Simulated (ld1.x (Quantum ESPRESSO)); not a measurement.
**A TM potential for Cd, from input to tests**

Do these settings give a usable potential? It is generated, then checked for transferability, scattering, ghosts and hardness.

Program: ld1.x (Quantum ESPRESSO) 7.5. Reference atom: PBE, scalar-relativistic, spherical and spin-unpolarised. All values are calculated.

### Step 1. The atom and the settings

The settings as typed:

| Item | Value |
| --- | --- |
| element | cadmium (Cd, Z = 48) |
| type | norm-conserving Troullier–Martins (Kleinman–Bylander form) |
| frozen core | [Kr] |
| valence charge | 12 |
| reference configuration | 4d10 5s2 5p0 |
| partial waves | 5s (bound): rc 1.70 bohr; 5p (bound, empty): rc 3.60 bohr; 4d (bound): rc 0.92 bohr |
| local potential | all-electron potential smoothed inside 2.60 bohr (lloc = -1) |
| core correction | not asked for |

An earlier all-electron run gives the scale for the radii.

All-electron outer shells of the reference configuration (PBE, scalar-relativistic, ld1.x):

```tsv
shell	level (eV)	outermost node (bohr)	outermost maximum (bohr)
4s	-105.92	0.43	0.79
4p	-66.97	0.43	0.84
4d	-11.73	0.42	0.98
5s	-5.66	1.07	2.35
5p	-1.18	1.20	3.33
```

### Step 2. Generating the potential

File Cd.in:

```
 &input
   title='Cd', zed=48., rel=1, dft='PBE', iswitch=3,
   config='[Kr] 4d10 5s2 5p0',
   nld=3, rlderiv=3.90, eminld=-3.0, emaxld=5.0, deld=0.02
 /
 &inputp
   pseudotype=2, tm=.true., lloc=-1, rcloc=2.60,
   nlcc=.false.,
   file_pseudopw='Cd.UPF', file_wfcaegen='ae.wfc', file_wfcncgen='nc.wfc', file_beta='beta', file_chi='chi'
 /
3
5S  1  0   2.00   0.00  1.70  1.70  0.0
5P  2  1   0.00   0.00  3.60  3.60  0.0
4D  3  2  10.00   0.00  0.92  0.92  0.0
 &test
   configts(1)='4d10 5s2 5p0'
 /
```

The run is started by

```
ld1.x < Cd.in > Cd.out
```

Output in Cd.out (without the banner and most projector matrices):

```text
     Program LD1 v.7.5
     --------------------------- All-electron run ----------------------------

     Cd
     scalar relativistic calculation

     atomic number is 48.00
     dft =PBE   lsd =0 sic =0 latt =0  beta=0.20 tr2=1.0E-14
     Exchange-correlation= PBE
                           (   1   4   3   4   0   0   0)
     mesh =1239 r(mesh) =  99.86297 a.u. xmin = -7.00 dx = 0.01250
     1 Ry =  13.60569312 eV, c = 137.03599908

     n l     nl                  e(Ry)          e(Ha)          e(eV)
     1 0     1S 1( 2.00)     -1949.6083      -974.8042    -26525.7728
     2 0     2S 1( 2.00)      -289.4416      -144.7208     -3938.0529
     2 1     2P 1( 6.00)      -259.7080      -129.8540     -3533.5072
     3 0     3S 1( 2.00)       -53.9458       -26.9729      -733.9697
     3 1     3P 1( 6.00)       -44.1926       -22.0963      -601.2706
     4 0     4S 1( 2.00)        -7.7848        -3.8924      -105.9175
     4 1     4P 1( 6.00)        -4.9220        -2.4610       -66.9671
     3 2     3D 1(10.00)       -28.9318       -14.4659      -393.6377
     4 2     4D 1(10.00)        -0.8624        -0.4312       -11.7329
     5 0     5S 1( 2.00)        -0.4159        -0.2080        -5.6592
     5 1     5P 1( 0.00)        -0.0870        -0.0435        -1.1835

     final scf error:  7.0E-15 reached in  26 iterations

     Etot =  -11189.313619 Ry,   -5594.656809 Ha, -152238.367353 eV

     Ekin =   11643.488319 Ry,    5821.744159 Ha,  158417.728944 eV
     Encl =  -27054.241347 Ry,  -13527.120673 Ha, -368091.705440 eV
     Eh   =    4530.042769 Ry,    2265.021385 Ha,   61634.371750 eV
     Exc  =    -308.603360 Ry,    -154.301680 Ha,   -4198.762607 eV

     normalization and overlap integrals

     s(1S/1S) =  1.000000  <r> =   0.0304  <r2> =    0.0012  r(max) =   0.0196
     s(2S/2S) =  1.000000  <r> =   0.1317  <r2> =    0.0204  r(max) =   0.1112
     s(2P/2P) =  1.000000  <r> =   0.1149  <r2> =    0.0161  r(max) =   0.0888
     s(3S/3S) =  1.000000  <r> =   0.3583  <r2> =    0.1468  r(max) =   0.3259
     s(3P/3P) =  1.000000  <r> =   0.3571  <r2> =    0.1480  r(max) =   0.3178
     s(4S/4S) =  1.000000  <r> =   0.8791  <r2> =    0.8757  r(max) =   0.7916
     s(4P/4P) =  1.000000  <r> =   0.9602  <r2> =    1.0567  r(max) =   0.8427
     s(3D/3D) =  1.000000  <r> =   0.3347  <r2> =    0.1333  r(max) =   0.2668
     s(4D/4D) =  1.000000  <r> =   1.2895  <r2> =    2.0329  r(max) =   0.9790
     s(5S/5S) =  1.000000  <r> =   2.8995  <r2> =    9.7602  r(max) =   2.3486
     s(5P/5P) =  1.000000  <r> =   4.5624  <r2> =   25.1869  r(max) =   3.3328

     ------------------------ End of All-electron run ------------------------

     --------------------- Generating NC pseudopotential ---------------------

      Generating local potential from pseudized AE potential:
      Matching radius rcloc =   2.6000

      Local pseudo, rcloc= 2.596 Estimated cut-off energy=     3.68 Ry

      Wfc   5S  rcut= 1.697  Using Troullier-Martins method

      Wfc   5P  rcut= 3.592  Using Troullier-Martins method

      Wfc   4D  rcut= 0.931  Using Troullier-Martins method

     ------------------- End of pseudopotential generation -------------------

     [... the all-electron block is printed once more ...]


     Computing logarithmic derivative in   3.89646
     Computing logarithmic derivative in   3.89646
     Computing the partial wave expansion
     R is outside the sphere for l=    0 j= 0.00
     R is outside the sphere for l=    1 j= 0.00
     R is outside the sphere for l=    2 j= 0.00

     ---------------------- Testing the pseudopotential ----------------------

     Cd
     scalar relativistic calculation

     atomic number is 48.00   valence charge is 12.00
     dft =PBE   lsd =0 sic =0 latt =0  beta=0.20 tr2=1.0E-14
     mesh =1239 r(mesh) =  99.86297 xmin = -7.00 dx = 0.01250

     n l     nl             e AE (Ry)        e PS (Ry)    De AE-PS (Ry)
     3 2     4D   1(10.00)       -0.86235       -0.86223       -0.00013
     1 0     5S   1( 2.00)       -0.41595       -0.41594       -0.00000
     2 1     5P   1( 0.00)       -0.08698       -0.08699        0.00000

     eps = 8.0E-16  iter =  9

     Etot =  -11189.313619 Ry,   -5594.656809 Ha, -152238.367353 eV
     Etotps =   -92.723841 Ry,     -46.361921 Ha,   -1261.572131 eV

     Ekin =      78.653729 Ry,      39.326864 Ha,    1070.138498 eV
     Encl =    -189.135965 Ry,     -94.567983 Ha,   -2573.325904 eV
     Ehrt =      87.189443 Ry,      43.594722 Ha,    1186.272812 eV
     Ecxc =     -13.122380 Ry,      -6.561190 Ha,    -178.539081 eV
     Epseu=     -56.308668 Ry,     -28.154334 Ha,    -766.118456 eV

     ---------------------- End of pseudopotential test ----------------------
```

It took 1.6 s on 1 thread of Neoverse-V1, shared host. This counts the later configuration tests of the new file too.

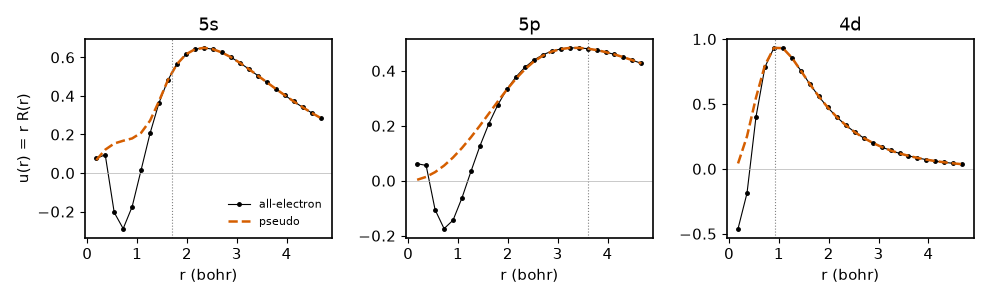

All-electron and pseudo partial waves (5s, 5p, 4d), with the matching radii dotted. The curves join 26 sampled radii, too few to resolve the innermost nodes.

### Step 3. Testing the new file in other configurations

File Cd.test.in:

```
 &input
   title='Cd', zed=48., rel=1, dft='PBE', iswitch=2,
   config='[Kr] 4d10 5s2 5p0'
 /
 &test
   file_pseudo='Cd.UPF', nconf=8,
   configts(1)='4d10 5s2 5p0',
   configts(2)='4d10 5s1 5p0',
   configts(3)='4d10 5s0 5p0',
   configts(4)='4d9 5s0 5p0',
   configts(5)='4d9 5s2 5p1',
   configts(6)='4d10 5s1.5 5p0',
   configts(7)='4d10 5s1 5p1',
   configts(8)='4d9 5s2 5p0'
 /
```

The run is started by

```
ld1.x < Cd.test.in > Cd.test.out
```

Cd.test.out, the pseudopotential blocks:

```text
     ---------------------- Testing the pseudopotential ----------------------

     Cd
     scalar relativistic calculation

     atomic number is 48.00   valence charge is 12.00
     dft =PBE   lsd =0 sic =0 latt =0  beta=0.20 tr2=1.0E-14
     mesh =1239 r(mesh) =  99.86297 xmin = -7.00 dx = 0.01250

     n l     nl             e AE (Ry)        e PS (Ry)    De AE-PS (Ry)
     3 2     4D   1(10.00)       -0.86235       -0.86223       -0.00013
     1 0     5S   1( 2.00)       -0.41595       -0.41594       -0.00000
     2 1     5P   1( 0.00)       -0.08698       -0.08699        0.00000

     eps = 1.4E-15  iter =  9

     Etot =  -11189.313619 Ry,   -5594.656809 Ha, -152238.367353 eV
     Etotps =   -92.723841 Ry,     -46.361921 Ha,   -1261.572131 eV

     Ekin =      78.653729 Ry,      39.326864 Ha,    1070.138497 eV
     Encl =    -189.135965 Ry,     -94.567983 Ha,   -2573.325904 eV
     Ehrt =      87.189443 Ry,      43.594722 Ha,    1186.272812 eV
     Ecxc =     -13.122380 Ry,      -6.561190 Ha,    -178.539081 eV
     Epseu=     -56.308668 Ry,     -28.154334 Ha,    -766.118456 eV

     ---------------------- End of pseudopotential test ----------------------

     ---------------------- Testing the pseudopotential ----------------------

     Cd
     [...]
     n l     nl             e AE (Ry)        e PS (Ry)    De AE-PS (Ry)
     3 2     4D   1(10.00)       -1.50745       -1.50454       -0.00292
     1 0     5S   1( 1.00)       -0.95974       -0.95827       -0.00146
     2 1     5P   1( 0.00)       -0.54202       -0.54228        0.00026

     eps = 5.8E-16  iter = 18

     Etot =  -11188.632128 Ry,   -5594.316064 Ha, -152229.095197 eV
     Etotps =   -92.042820 Ry,     -46.021410 Ha,   -1252.306367 eV
     dEtot_ae =       0.681491 Ry
     dEtot_ps =       0.681021 Ry,   Delta E=       0.000470 Ry

     [...]
     ---------------------- End of pseudopotential test ----------------------

     ---------------------- Testing the pseudopotential ----------------------

     Cd
     [...]
     n l     nl             e AE (Ry)        e PS (Ry)    De AE-PS (Ry)
     3 2     4D   1(10.00)       -2.23756       -2.23285       -0.00471
     1 0     5S   1( 0.00)       -1.56658       -1.56194       -0.00464
     2 1     5P   1( 0.00)       -1.07267       -1.07430        0.00163

     eps = 1.6E-15  iter =  9

     Etot =  -11187.373385 Ry,   -5593.686692 Ha, -152211.969123 eV
     Etotps =   -90.786811 Ry,     -45.393406 Ha,   -1235.217492 eV
     dEtot_ae =       1.940234 Ry
     dEtot_ps =       1.937030 Ry,   Delta E=       0.003204 Ry

     [...]
     ---------------------- End of pseudopotential test ----------------------

     ---------------------- Testing the pseudopotential ----------------------

     Cd
     [...]
     n l     nl             e AE (Ry)        e PS (Ry)    De AE-PS (Ry)
     3 2     4D   1( 9.00)       -3.36791       -3.38610        0.01818  !
     1 0     5S   1( 0.00)       -2.37125       -2.37737        0.00612  !
     2 1     5P   1( 0.00)       -1.77919       -1.79494        0.01575  !

     eps = 9.9E-16  iter =  9

     Etot =  -11184.579779 Ry,   -5592.289889 Ha, -152173.960183 eV
     Etotps =   -87.986998 Ry,     -43.993499 Ha,   -1197.124091 eV
     dEtot_ae =       4.733840 Ry
     dEtot_ps =       4.736844 Ry,   Delta E=      -0.003004 Ry

     [...]
     ---------------------- End of pseudopotential test ----------------------

     ---------------------- Testing the pseudopotential ----------------------

     Cd
     [...]
     n l     nl             e AE (Ry)        e PS (Ry)    De AE-PS (Ry)
     3 2     4D   1( 9.00)       -1.26867       -1.27467        0.00600  !
     1 0     5S   1( 2.00)       -0.58792       -0.58564       -0.00229
     2 1     5P   1( 1.00)       -0.18563       -0.18364       -0.00199

     eps = 1.6E-15  iter = 23

     Etot =  -11188.384156 Ry,   -5594.192078 Ha, -152225.721371 eV
     Etotps =   -91.789724 Ry,     -45.894862 Ha,   -1248.862815 eV
     dEtot_ae =       0.929463 Ry
     dEtot_ps =       0.934118 Ry,   Delta E=      -0.004655 Ry

     [...]
     ---------------------- End of pseudopotential test ----------------------

     ---------------------- Testing the pseudopotential ----------------------

     Cd
     [...]
     n l     nl             e AE (Ry)        e PS (Ry)    De AE-PS (Ry)
     3 2     4D   1(10.00)       -1.17254       -1.17107       -0.00147
     1 0     5S   1( 1.50)       -0.67852       -0.67800       -0.00053
     2 1     5P   1( 0.00)       -0.30181       -0.30188        0.00008

     eps = 8.2E-15  iter = 16

     Etot =  -11189.040914 Ry,   -5594.520457 Ha, -152234.657016 eV
     Etotps =   -92.451200 Ry,     -46.225600 Ha,   -1257.862658 eV
     dEtot_ae =       0.272705 Ry
     dEtot_ps =       0.272641 Ry,   Delta E=       0.000064 Ry

     [...]
     ---------------------- End of pseudopotential test ----------------------

     ---------------------- Testing the pseudopotential ----------------------

     Cd
     [...]
     n l     nl             e AE (Ry)        e PS (Ry)    De AE-PS (Ry)
     3 2     4D   1(10.00)       -1.00419       -1.00282       -0.00137
     1 0     5S   1( 1.00)       -0.50918       -0.50793       -0.00125
     2 1     5P   1( 1.00)       -0.15257       -0.15248       -0.00009

     eps = 2.0E-15  iter = 16

     Etot =  -11188.970706 Ry,   -5594.485353 Ha, -152233.701793 eV
     Etotps =   -92.381409 Ry,     -46.190705 Ha,   -1256.913105 eV
     dEtot_ae =       0.342912 Ry
     dEtot_ps =       0.342432 Ry,   Delta E=       0.000480 Ry

     [...]
     ---------------------- End of pseudopotential test ----------------------

     ---------------------- Testing the pseudopotential ----------------------

     Cd
     [...]
     n l     nl             e AE (Ry)        e PS (Ry)    De AE-PS (Ry)
     3 2     4D   1( 9.00)       -1.80616       -1.80892        0.00276
     1 0     5S   1( 2.00)       -1.07221       -1.06998       -0.00222
     2 1     5P   1( 0.00)       -0.61331       -0.61164       -0.00168

     eps = 9.2E-15  iter = 21

     Etot =  -11187.992505 Ry,   -5593.996252 Ha, -152220.392685 eV
     Etotps =   -91.400196 Ry,     -45.700098 Ha,   -1243.563012 eV
     dEtot_ae =       1.321114 Ry
     dEtot_ps =       1.323646 Ry,   Delta E=      -0.002532 Ry

     [...]
     ---------------------- End of pseudopotential test ----------------------
```

Excitation and ionisation energies from 4d10 5s2 5p0, with the error of the potential.

| valence configuration | charge | ΔE all-electron (eV) | error AE − PS (meV) |
| --- | --- | --- | --- |
| 4d10 5s1 5p0 | +1 | 9.272 | +6.4 |
| 4d10 5s0 5p0 | +2 | 26.398 | +44 |
| 4d9 5s0 5p0 | +3 | 64.407 | -41 |
| 4d9 5s2 5p1 | 0 | 12.646 | -63 |
| 4d10 5s1.5 5p0 | +0.5 | 3.710 | +0.9 |
| 4d10 5s1 5p1 | 0 | 4.666 | +6.5 |
| 4d9 5s2 5p0 | +1 | 17.975 | -34 |

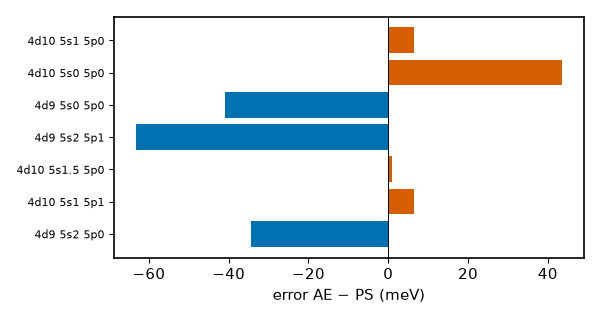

Error of the potential in each test configuration.

### Step 4. Does it scatter like the atom?

Taken from the files of the generation run. The phase is arctan(r·u′/u) with u = r·R, unwrapped, with energies in Ry. A pole is an energy at which the radial function vanishes at the test radius. The pseudo phase is shifted by a multiple of π to meet the all-electron one at the reference energy. Levels narrower than the energy grid can be missing from the poles. The last column is the largest difference on the grid between −1 and +1 Ry.

```tsv
channel	radius (bohr)	reference (Ry)	poles AE	poles PS	window around the reference with phases within 0.05 rad (Ry)	largest difference near zero (rad)
s	3.90	-0.42	-0.11, 3.10	-0.11, 1.89, 3.92	below 0.7	0.089
p	3.90	-0.09	0.56, 3.92	0.54, 2.85	below 1.2	0.013
d	3.90	-0.86	-0.85, 1.75	-0.85, 1.86	below 0.4	0.103
```

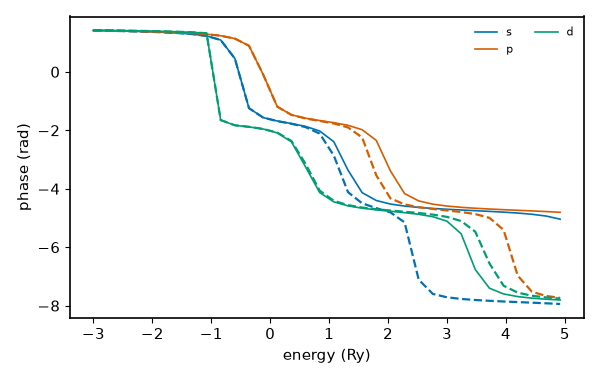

Phases by channel: all-electron solid, pseudo dashed.

### Step 5. Cutoff and ghost test in a Bessel basis

This step uses the generator's waves and projectors in a separate script. Basis: spherical Bessel functions vanishing at 20 bohr, q² up to the cutoff; potential fixed at the reference.

All-electron valence levels (Ry): 5s -0.4159, 5p -0.0870, 4d -0.8623. The lowest levels of each channel (Ry) by cutoff; the last column sums, over occupied levels, occupation times the distance from the level at 400 Ry. A positive value at high cutoff is not a bound level.

```
cutoff (Ry)     s #1     p #1     d #1    f #1  Σ f·Δε (mRy)
          8  -0.3745  -0.0869   0.0592  0.1127        9298.6
         25  -0.4119  -0.0870  -0.1567  0.1127        7064.6
         50  -0.4153  -0.0870  -0.7743  0.1127         881.1
        100  -0.4158  -0.0870  -0.8540  0.1127          83.3
        160  -0.4159  -0.0870  -0.8617  0.1127           6.8
        180  -0.4159  -0.0870  -0.8621  0.1127           2.6
        300  -0.4159  -0.0870  -0.8623  0.1127           0.2
        400  -0.4159  -0.0870  -0.8623  0.1127           0.0
```

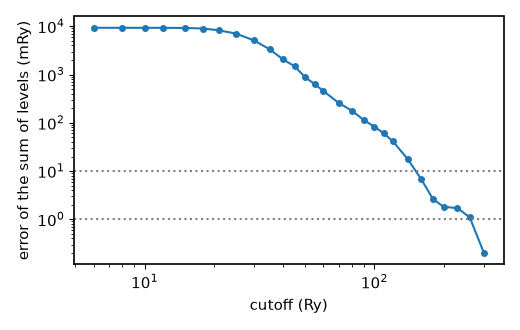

Occupation-weighted error of the valence levels against the cutoff; the dotted lines mark 10 and 1 mRy.

The sum stays within 10 mRy from 160 Ry and within 1 mRy from 300 Ry. The sum leaves out empty levels, which can need more. Ghost test: no level below the all-electron spectrum of its channel (s, p, d, f tested).

### Step 6. Results

| quantity | value |
| --- | --- |
| cutoffs for 10 and 1 mRy, occupied levels | 160 Ry and 300 Ry |
| bound ghosts | none found |
| largest test error (AE − PS) | -63 meV, for 4d9 5s2 5p1 |
| largest phase difference near zero energy, channels read | 0.103 rad |

What this shows: The worst unpolarised test, 4d9 5s2 5p1, is off by 63 meV on 12.6 eV; by total energies transferability rates as fair. By its cutoff, 160 Ry for the looser tolerance, it is very hard. The slowest occupied level is 4d: taken alone it needs 160 Ry to come within 1 mRy, against 50 Ry for 5s. No bound ghost shows below the valence levels. Near zero energy the largest phase difference among the channels read is 0.10 rad, in the d channel. The pseudo curves have a pole with no partner nearby in the atom's: s at 1.89 Ry. At positive energy that is a spurious or a displaced resonance. These are tests on the free atom; a crystal test is still owed.
